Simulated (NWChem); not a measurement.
## O₃: geometry relaxation (part 1 of 3)

System: O₃.
Method: B3LYP/jun-cc-pV(D+d)Z, RKS (NWChem 7.3.0).

The geometry comes from this level: PBE0-D4/def2-TZVP.

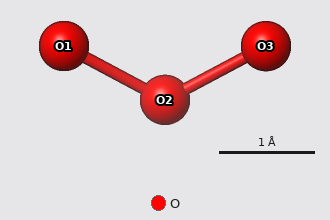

*The starting structure (ball-and-stick view, seen at a tilt; atoms are numbered from 1 in the order of the input).*

### Input
```
start a
title "O3"
memory 2200 mb
geometry units angstroms
   O     0.848700   -0.535900    0.409500
   O    -0.228900   -0.317600   -0.159400
   O    -0.619800    0.853500   -0.250100
end
basis spherical bse
   * library "jun-cc-pV(D+d)Z"
end
dft
   xc b3lyp
   grid fine
   convergence energy 1e-08
   maxiter 100
   mulliken
   print low
end
driver
   tight
   maxiter 40
end
task dft optimize
```

Hardware: 1 thread of Intel Xeon @ 2.60GHz (Ice Lake), 24 GiB of memory available, shared host.

Launched with:
```bash
nwchem a.nw > a.out
```

### Log
```
Northwest Computational Chemistry Package (NWChem) 7.3.0
             --------------------------------------------------------

           Job information
           ---------------

    nwchem branch   = 7.3.0
    use scalapack   = T
    input           = a.nw
    prefix          = a.
    data base       = ./a.db
    status          = startup
    nproc           =        1

           Memory information
           ------------------

    heap     =     72089598 doubles =      550.0 Mbytes
    stack    =     72089595 doubles =      550.0 Mbytes
    global   =    144179200 doubles =     1100.0 Mbytes (distinct from heap & stack)
    total    =    288358393 doubles =     2200.0 Mbytes
    verify   = yes
    hardfail = no

           Directory information
           ---------------------

  0 permanent = .
  0 scratch   = .

                                NWChem Input Module
                                -------------------

                                        O3
                                        --

 Scaling coordinates for geometry "geometry" by  1.889725989
 (inverse scale =  0.529177249)

 C2V symmetry detected

          ------
          auto-z
          ------
  no constraints, skipping    0.0000000000000000
  no constraints, skipping    0.0000000000000000

                             Geometry "geometry" -> ""
                             -------------------------

 Output coordinates in angstroms (scale by  1.889725989 to convert to a.u.)

  No.       Tag          Charge          X              Y              Z
 ---- ---------------- ---------- -------------- -------------- --------------
    1 O                    8.0000     1.06324936     0.00000000     0.21134884
    2 O                    8.0000     0.00000000     0.00000000    -0.42269768
    3 O                    8.0000    -1.06324936     0.00000000     0.21134884

      Atomic Mass
      -----------

      O                 15.994910

 Effective nuclear repulsion energy (a.u.)      70.6416534448

            Nuclear Dipole moment (a.u.)
            ----------------------------
        X                 Y               Z
 ---------------- ---------------- ----------------
     0.0000000000     0.0000000000     0.0000000000

      Symmetry information
      --------------------

 Group name             C2v
 Group number             16
 Group order               4
 No. of unique centers     2

      Symmetry unique atoms

     1    2

                                Z-matrix (autoz)
                                --------

 Units are Angstrom for bonds and degrees for angles

      Type          Name      I     J     K     L     M      Value
      ----------- --------  ----- ----- ----- ----- ----- ----------
    1 Stretch                  1     2                       1.23795
    2 Stretch                  2     3                       1.23795
    3 Bend                     1     2     3               118.38229

            XYZ format geometry
            -------------------
     3
 geometry
 O                     1.06324936     0.00000000     0.21134884
 O                     0.00000000     0.00000000    -0.42269768
 O                    -1.06324936     0.00000000     0.21134884

 ==============================================================================
                                internuclear distances
 ------------------------------------------------------------------------------
       center one      |      center two      | atomic units |  angstroms
 ------------------------------------------------------------------------------
    2 O                |   1 O                |     2.33938  |     1.23795
    3 O                |   2 O                |     2.33938  |     1.23795
 ------------------------------------------------------------------------------
                         number of included internuclear distances:          2
 ==============================================================================

 ==============================================================================
                                 internuclear angles
 ------------------------------------------------------------------------------
        center 1       |       center 2       |       center 3       |  degrees
 ------------------------------------------------------------------------------
    1 O                |   2 O                |   3 O                |   118.38
 ------------------------------------------------------------------------------
                            number of included internuclear angles:          1
 ==============================================================================

 Summary of "ao basis" -> "" (spherical)
 ------------------------------------------------------------------------------
       Tag                 Description            Shells   Functions and Types
 ---------------- ------------------------------  ------  ---------------------
 *                      jun-cc-pV(D+d)Z               on all atoms

                           NWChem Geometry Optimization
                           ----------------------------

                                        O3

  no constraints, skipping    0.0000000000000000
 maximum gradient threshold         (gmax) =   0.000015
 rms gradient threshold             (grms) =   0.000010
 maximum cartesian step threshold   (xmax) =   0.000060
 rms cartesian step threshold       (xrms) =   0.000040
 fixed trust radius                (trust) =   0.300000
 maximum step size to saddle      (sadstp) =   0.100000
 energy precision                  (eprec) =   5.0D-06
 maximum number of steps          (nptopt) =   40
 initial hessian option           (inhess) =    0
 line search option               (linopt) =    1
 hessian update option            (modupd) =    1
 saddle point option              (modsad) =    0
 initial eigen-mode to follow     (moddir) =    0
 initial variable to follow       (vardir) =    0
 follow first negative mode     (firstneg) =    T
 apply conjugacy                    (opcg) =    F
 source of zmatrix                         =   autoz

          -------------------
          Energy Minimization
          -------------------

 Names of Z-matrix variables
    1              2              3

 Variables with the same non-blank name are constrained to be equal

 Using diagonal initial Hessian
 Scaling for Hessian diagonals: bonds = 1.00  angles = 0.25  torsions = 0.10

          --------
          Step   0
          --------

                         Geometry "geometry" -> "geometry"
                         ---------------------------------

 Output coordinates in angstroms (scale by  1.889725989 to convert to a.u.)

  No.       Tag          Charge          X              Y              Z
 ---- ---------------- ---------- -------------- -------------- --------------
    1 O                    8.0000     1.06324936     0.00000000     0.21134884
    2 O                    8.0000     0.00000000     0.00000000    -0.42269768
    3 O                    8.0000    -1.06324936     0.00000000     0.21134884

      Atomic Mass
      -----------

      O                 15.994910

 Effective nuclear repulsion energy (a.u.)      70.6416534448

            Nuclear Dipole moment (a.u.)
            ----------------------------
        X                 Y               Z
 ---------------- ---------------- ----------------
     0.0000000000     0.0000000000     0.0000000000

      Symmetry information
      --------------------

 Group name             C2v
 Group number             16
 Group order               4
 No. of unique centers     2

      Symmetry unique atoms

     1    2

                                 NWChem DFT Module
                                 -----------------

                                        O3

                      Basis "ao basis" -> "ao basis" (spherical)
                      -----
  [basis functions not shown]

 Summary of "ao basis" -> "ao basis" (spherical)
 ------------------------------------------------------------------------------
       Tag                 Description            Shells   Functions and Types
 ---------------- ------------------------------  ------  ---------------------
 O                      jun-cc-pV(D+d)Z              8       18   4s3p1d

  Caching 1-el integrals
   Time after variat. SCF:      0.2

     ---------------------------------------------
      Total Density - Mulliken Population Analysis
     ---------------------------------------------

    Atom       Charge   Shell Charges
 -----------   ------   -------------------------------------------------------
    1 O    8     8.42   2.00  0.90  0.96  0.02  2.77  1.65  0.09  0.02
    2 O    8     7.17   2.00  0.85  0.88 -0.02  2.16  1.21  0.03  0.05
    3 O    8     8.42   2.00  0.90  0.96  0.02  2.77  1.65  0.09  0.02
   Time prior to 1st pass:      0.2

           Memory utilization after 1st SCF pass:
           Heap Space remaining (MW):       38.15            38151198
          Stack Space remaining (MW):       72.09            72089156

   convergence    iter        energy       DeltaE   RMS-Dens  Diis-err    time
 ---------------- ----- ----------------- --------- --------- ---------  ------
 d= 0,ls=0.0,diis     1   -225.2476111414 -2.96D+02  3.17D-02  2.22D+00     0.4
 d= 0,ls=0.0,diis     2   -224.7913371943  4.56D-01  2.12D-02  7.63D+00     0.5
 d= 0,ls=0.0,diis     3   -225.4367979354 -6.45D-01  3.36D-03  8.07D-02     0.7
 d= 0,ls=0.0,diis     4   -225.4428559951 -6.06D-03  1.05D-03  1.12D-02     0.8
 d= 0,ls=0.0,diis     5   -225.4438602243 -1.00D-03  8.97D-05  3.40D-05     1.0
  Resetting Diis
 d= 0,ls=0.0,diis     6   -225.4438631013 -2.88D-06  1.08D-05  2.65D-07     1.1
 d= 0,ls=0.0,diis     7   -225.4438631348 -3.35D-08  4.38D-06  2.94D-08     1.3
 d= 0,ls=0.0,diis     8   -225.4438631264  8.49D-09  2.71D-06  1.31D-07     1.5

         Total DFT energy =     -225.443863126351
      One electron energy =     -448.704164958347
           Coulomb energy =      178.141158868846
    Exchange-Corr. energy =      -25.522510481665
 Nuclear repulsion energy =       70.641653444816

 Numeric. integr. density =       23.999999910703

     Total iterative time =      1.3s

                  Occupations of the irreducible representations
                  ----------------------------------------------

                     irrep           alpha         beta
                     --------     --------     --------
                     a1                6.0          6.0
                     a2                1.0          1.0
                     b1                4.0          4.0
                     b2                1.0          1.0

     ---------------------------------------------
      Total Density - Mulliken Population Analysis
     ---------------------------------------------

    Atom       Charge   Shell Charges
 -----------   ------   -------------------------------------------------------
    1 O    8     8.15   2.01  0.91  0.98  0.09  2.72  1.35  0.08  0.03
    2 O    8     7.70   2.01  0.92  0.88 -0.04  2.73  1.13 -0.00  0.07
    3 O    8     8.15   2.01  0.91  0.98  0.09  2.72  1.35  0.08  0.03

     -------------------------------------------
      Total Density - Lowdin Population Analysis
     -------------------------------------------

    Atom       Charge   Shell Charges
 -----------   ------   -------------------------------------------------------
    1 O    8     8.11   1.92  0.91  0.72  0.14  2.60  1.58  0.18  0.05
    2 O    8     7.78   1.91  0.87  0.59  0.14  2.54  1.40  0.19  0.13
    3 O    8     8.11   1.92  0.91  0.72  0.14  2.60  1.58  0.18  0.05

                         DFT ENERGY GRADIENTS

    atom               coordinates                        gradient
                 x          y          z           x          y          z
   1 O       2.009250   0.000000   0.399391   -0.020117   0.000000  -0.010180
   2 O       0.000000   0.000000  -0.798783    0.000000   0.000000   0.020359
   3 O      -2.009250   0.000000   0.399391    0.020117   0.000000  -0.010180

  no constraints, skipping    0.0000000000000000

@ ---- ---------------- -------- -------- -------- -------- -------- --------
@    0    -225.44386313  0.0D+00  0.02249  0.01840  0.00000  0.00000      1.9

                                Z-matrix (autoz)
                                --------

 Units are Angstrom for bonds and degrees for angles
```

Run time: the NWChem run behind this (3 atoms in its input) took 8.7 s of wall time on one thread of Intel Xeon at 2.6 GHz (Ice Lake). The machine was shared with other jobs, which can slow a run.
